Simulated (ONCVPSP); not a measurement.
Be: pseudopotential generation

Beryllium (Be, Z = 4), core none, reference valence 1s2 2s1.5 2p0.5, valence charge 4. Computed at this level: ONCV potential, PBEsol, scalar-relativistic, made with ONCVPSP 4.0.1.

Input:
```
# ATOM AND REFERENCE CONFIGURATION
# atsym  z   nc   nv     iexc    psfile
  Be 4.00    0    3  -116133      upf
#
#   n    l    f
    1    0    2.00
    2    0    1.50
    2    1    0.50
#
# PSEUDOPOTENTIAL AND OPTIMIZATION
# lmax
    1
#
#   l,   rc,      ep,       ncon, nbas, qcut
    0    0.90    0.00    4    7   15.60
    1    2.85    0.00    4    7    3.20
#
# LOCAL POTENTIAL
# lloc, lpopt,  rc(5),   dvloc0
    4    4    0.65    0.00
#
# VANDERBILT-KLEINMAN-BYLANDER PROJECTORs
# l, nproj, debl
    0    2    0.80
    1    2    1.10
#
# MODEL CORE CHARGE
# icmod, fcfact, rcfact
    0    0.00    0.00
#
# LOG DERIVATIVE ANALYSIS
# epsh1, epsh2, depsh
   -5.00    5.00    0.04
#
# OUTPUT GRID
# rlmax, drl
    6.00    0.01
#
# TEST CONFIGURATIONS
# ncnf
    4
# nvcnf
#   n    l    f
    3
    1    0    2.00
    2    0    2.00
    2    1    0.00
#
    3
    1    0    2.00
    2    0    1.00
    2    1    0.00
#
    3
    1    0    2.00
    2    0    0.00
    2    1    0.00
#
    3
    1    0    2.00
    2    0    0.00
    2    1    2.00
#
```

Command:
```bash
oncvpsp.x < Be.dat > Be.out
```

Log (extracts):
```
ONCVPSP  (Optimized Norm-Conservinng Vanderbilt PSeudopotential)
scalar-relativistic version 4.0.1

#   n    l    f        energy (Ha)
    1    0    2.00    -3.9028092E+00
    2    0    1.50    -2.1480482E-01
    2    1    0.50    -8.2690807E-02

Reference configufation results
  iterations    22
  all-electron total energy (Ha)   -1.44693014D+01

Begin loop to  construct optimized pseudo wave functions
and semi-local pseudopoentials for all angular momenta

Calculating optimized projector #   1

 for l=   0

    Fraction of norm inside rc  0.948062
    Optimizing pswf for qcut=  15.58 a_B^-1,  ecut= 121.43 Ha
    Residual kinetic energy error=  9.81D-08 Ha

    Energy error per electron        Cutoff
         Ha          eV             Ha
         0.01000     0.27211       61.83
         0.00100     0.02721       77.97
         0.00010     0.00272       92.20
         0.00001     0.00027      103.16

Calculating optimized projector #   2

 for l=   0

    Fraction of norm inside rc  0.026511
    Optimizing pswf for qcut=  15.58 a_B^-1,  ecut= 121.43 Ha
    Residual kinetic energy error=  5.82D-08 Ha

    Energy error per electron        Cutoff
         Ha          eV             Ha
         0.01000     0.27211       39.56
         0.00100     0.02721       62.89
         0.00010     0.00272       82.51
         0.00001     0.00027       98.36

   Wellstate for l =  1  n =  4
     eigenvalue =   1.0173
     asymptotic potential =   1.5173
     half-point radius =  5.5923

Calculating optimized projector #   1

 for l=   1

    Fraction of norm inside rc  0.499388
    Optimizing pswf for qcut=   3.20 a_B^-1,  ecut=   5.11 Ha
    Residual kinetic energy error=  2.75D-04 Ha

    Energy error per electron        Cutoff
         Ha          eV             Ha
         0.01000     0.27211        2.69
         0.00100     0.02721        4.26
         0.00010     0.00272        8.64
         0.00001     0.00027       17.13

Calculating optimized projector #   2

 for l=   1

    Fraction of norm inside rc  0.255159
    Optimizing pswf for qcut=   3.20 a_B^-1,  ecut=   5.11 Ha
    Residual kinetic energy error=  9.31D-03 Ha

    Energy error per electron        Cutoff
         Ha          eV             Ha
         0.01000     0.27211        5.01
         0.00100     0.02721       11.23
         0.00010     0.00272       22.44
         0.00001     0.00027       26.10

Construct Vanderbilt / Kleinmman-Bylander projectors

B matrix Hermiticity error, ll=   0
   1   2    1.4875E-04

  Orthonormal projector coefficients -1.2369E+01 -3.2943E+00

B matrix Hermiticity error, ll=   1
   1   2   -8.7198E-06

  Orthonormal projector coefficients -4.7339E+00 -8.1847E-01

Pseudoatom total energy  -14.201802

Diagnostic tests using Vanderbilt-Kleinman-Bylander pseudopotentials
  1 or more projectors used as specified by nproj input data

   l    rcore       rmatch      e in        delta e   norm test  slope test

   0   0.9004558   0.9277956  -3.9028092   0.0000028   1.0001150   1.0000979
   0   0.9004558   0.9277956  -0.2148048   0.0000034   1.0000286   1.0000251

   1   2.8567531   2.9434903  -0.0826908  -0.0000002   1.0000090   1.0000129
   1   2.8567531   2.9434903   1.0173092   0.0000056   0.9996209   0.9996209

 Testing for bound ghosts
   n   l    E NL Schr. Eq   E Basis Diag.   E Cutoff

   1   0       -3.902806       -3.902734    233.27
   2   0       -0.214801        0.270270    233.27

   2   1       -0.082691       -0.079871     27.11

 Testing for highly-localized positive-energy ghosts
       l    <radius>/rc     E Basis Diag.   E Cutoff

       1        0.489152        0.922506     27.11  WARNING - GHOST(+)

Test configuration 0

   n   l     f        eae           eps        diff
   1   0  2.0000   -3.90280920   -3.90280645    2.75D-06
   2   0  1.5000   -0.21480482   -0.21480138    3.45D-06
   2   1  0.5000   -0.08269081   -0.08269096   -1.53D-07

    Total energies and differences
      AE_ref= -1.44693014D+01  AE_tst= -1.44693014D+01  dif=  0.00D+00
      PS_ref= -1.42018020D+01  PS_tst= -1.42018020D+01  dif= -1.60D-14
      PSP excitation error=  1.60D-14

Test configuration 1

   n   l     f        eae           eps        diff
   1   0  2.0000   -3.87537489   -3.87197418    3.40D-03
   2   0  2.0000   -0.20371151   -0.20329588    4.16D-04

    Total energies and differences
      AE_ref= -1.44693014D+01  AE_tst= -1.45351781D+01  dif= -6.59D-02
      PS_ref= -1.42018020D+01  PS_tst= -1.42675659D+01  dif= -6.58D-02
      PSP excitation error= -1.13D-04

Test configuration 2

   n   l     f        eae           eps        diff
   1   0  2.0000   -4.29861932   -4.29287161    5.75D-03
   2   0  1.0000   -0.49894035   -0.49795538    9.85D-04

    Total energies and differences
      AE_ref= -1.44693014D+01  AE_tst= -1.41876154D+01  dif=  2.82D-01
      PS_ref= -1.42018020D+01  PS_tst= -1.39206911D+01  dif=  2.81D-01
      PSP excitation error=  5.75D-04

Test configuration 3

   n   l     f        eae           eps        diff
   1   0  2.0000   -4.82856080   -4.81898276    9.58D-03

    Total energies and differences
      AE_ref= -1.44693014D+01  AE_tst= -1.35362135D+01  dif=  9.33D-01
      PS_ref= -1.42018020D+01  PS_tst= -1.32705902D+01  dif=  9.31D-01
      PSP excitation error=  1.88D-03

Test configuration 4

   n   l     f        eae           eps        diff
   1   0  2.0000   -3.97322326   -3.98551881   -1.23D-02
   2   1  2.0000   -0.10694245   -0.10740855   -4.66D-04

    Total energies and differences
      AE_ref= -1.44693014D+01  AE_tst= -1.42701580D+01  dif=  1.99D-01
      PS_ref= -1.42018020D+01  PS_tst= -1.40014914D+01  dif=  2.00D-01
      PSP excitation error= -1.17D-03
```

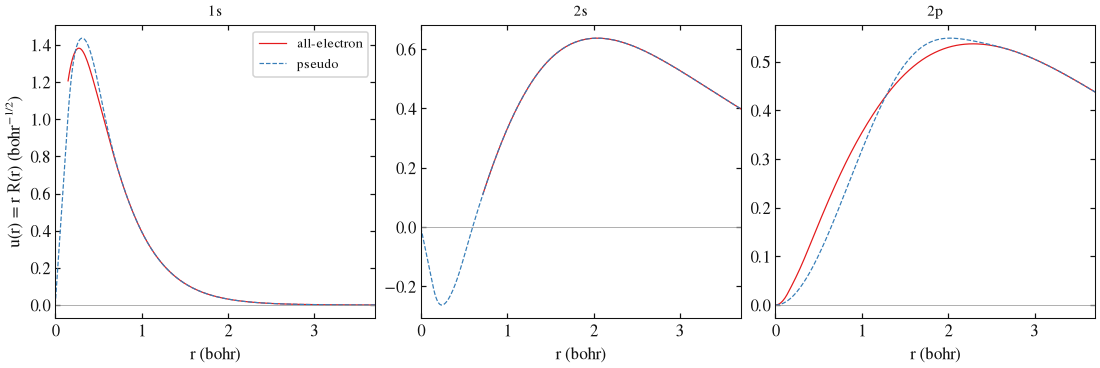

Pseudo-waves (dashed) against the all-electron radial functions (solid). The innermost oscillations of some all-electron curves aren't drawn. Reference configuration 1s2 2s1.5 2p0.5.

- Matching radii: 1s at 0.90 bohr; 2s at 0.90 bohr; 2p at 2.85 bohr. The curves merge smoothly, so the plot gives these only roughly.
- Nodes of the pseudo-waves: 1s has no node; 2s has a node at about 0.6 bohr; 2p has no node. A node in 2s is expected, since a lower shell of the same l is also in the valence and the two must stay orthogonal.
- Cutoffs needed: 78 Ha (loose) and 92 Ha (tight), as the cutoffs at which the residual kinetic energy of the hardest occupied pseudo-wave falls to 1 and 0.1 mHa per electron.

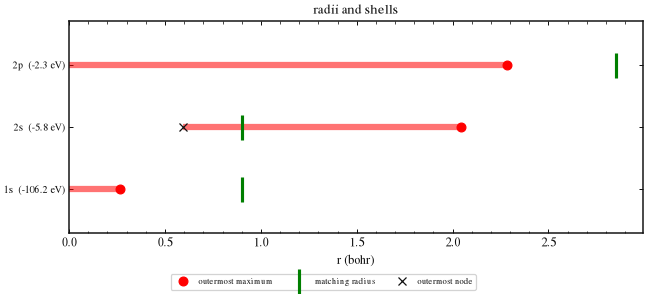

Outer shells of the all-electron reference atom: each bar runs from the outermost node (or the nucleus) to the outermost maximum of u(r); the tick is the radius chosen for the pseudo-wave. Shells without a tick have no pseudo-wave of their own. Levels, nodes and maxima are from ld1.x, scalar-relativistic.

- Radii against the shells: 1s: 0.90 bohr, outside the maximum; 2s: 0.90 bohr, between node and maximum; 2p: 2.85 bohr, outside the maximum.

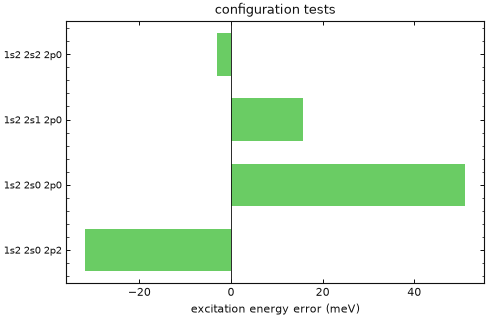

Errors, all-electron minus pseudo, of the energies of valence configurations relative to the unpolarised reference 1s2 2s1.5 2p0.5.

- Worst configuration: 1s2 2s0 2p0 (charge +2): the error is +51 meV on an all-electron energy of +25.39 eV relative to the reference, or 0.2 %.
- Configurations within 10 meV and within 50 meV: 1 and 3 of 4.

Key numbers:

- outcome: generated
- cutoffs needed: 78 Ha and 92 Ha (the cutoffs at which the residual kinetic energy of the hardest occupied pseudo-wave falls to 1 and 0.1 mHa per electron)
- ghost test: no bound ghost flagged; GHOST(+) flagged for p at 25.1 eV
- largest excitation error: +51 meV (all-electron minus pseudo) for 1s2 2s0 2p0, out of 4 test configurations
- range over which the phases arctan(r R′/R) at the test radius agree within 0.05 rad (a looser test near the poles than one of phase shifts): s: over the whole range computed; p: up to about 0.6 Ha; d: not judged, local potential alone; f: not judged, local potential alone
- hardware: 1 CPU thread, shared host
- wall time: 2.1 s
